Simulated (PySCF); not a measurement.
# Frequency calculation, with input and output: SiBr₃Cl

- system: SiBr₃Cl
- method: B3LYP/pcSseg-1 displacements along normal modes, gas phase (PySCF 2.14.0)

The input sets isotopic masses.

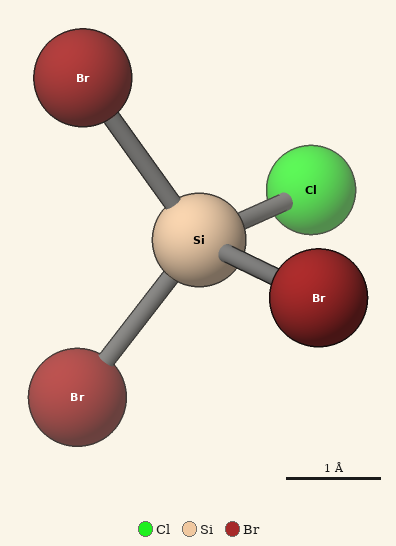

The input geometry (ball-and-stick view, seen at a tilt).

## Input
```
{"job": {"xc": "B3LYP", "basis": "pcSseg-1", "grid": 2, "temperatures": [300, 500], "kind": "vib", "mass_numbers": [35, 30, 79, 79, 79]}, "charge": 0, "multiplicity": 1}
Cl    -0.535328     0.120310     1.992161
Si     0.000540     0.003724     0.009845
Br    -1.308283    -1.465941    -1.011443
Br     2.115213    -0.646958    -0.134560
Br    -0.237654     2.000275    -0.924743
```

The first line tells a small driver script what to run in PySCF; the rest is the geometry in Å.

Machine: 1 CPU thread, shared host.

Run as:
```bash
OMP_NUM_THREADS=1 python <driver script> task.json out
```

## Log
```
mode    cm-1    km/mol   phi_rrr   E(+)/cm-1  E(-)/cm-1
  1     95.47     0.03       1.9      17.33      17.05
  2     95.89     0.03      -6.6      17.03      17.49
  3    151.36     1.72       0.3      27.26      27.24
  4    155.50     2.43      -2.7      27.98      28.03
  5    155.64     2.42       2.8      28.09      27.96
  6    276.16     2.08      24.4      50.60      48.84
  7    476.06   148.44      51.5      87.61      83.91
  8    476.16   148.49      26.6      86.73      84.82
  9    555.38   148.68     140.6     105.23      95.11
```

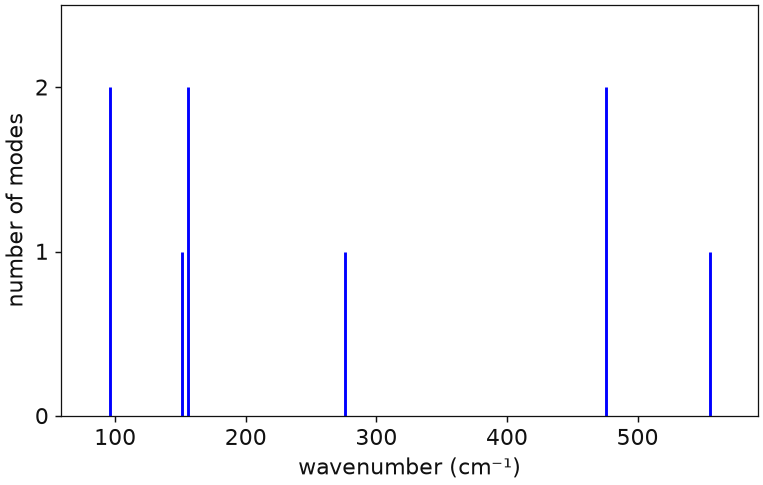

Harmonic vibrational wavenumbers from the force constants; neighbouring modes closer than 3 cm⁻¹ are counted in one stick. 9 modes from 95 to 555 cm⁻¹, none imaginary.

## Summary

```json
{"quantity": "outcome", "value": "converged"}
{"quantity": "wavenumbers, lowest and highest", "value": "95 and 555 cm⁻¹"}
{"quantity": "wall time", "value": "10 min"}
{"quantity": "peak memory", "value": "0.86 GiB"}
```

Hardware: one thread of Intel Xeon Platinum 8488C. The machine was shared with other jobs.
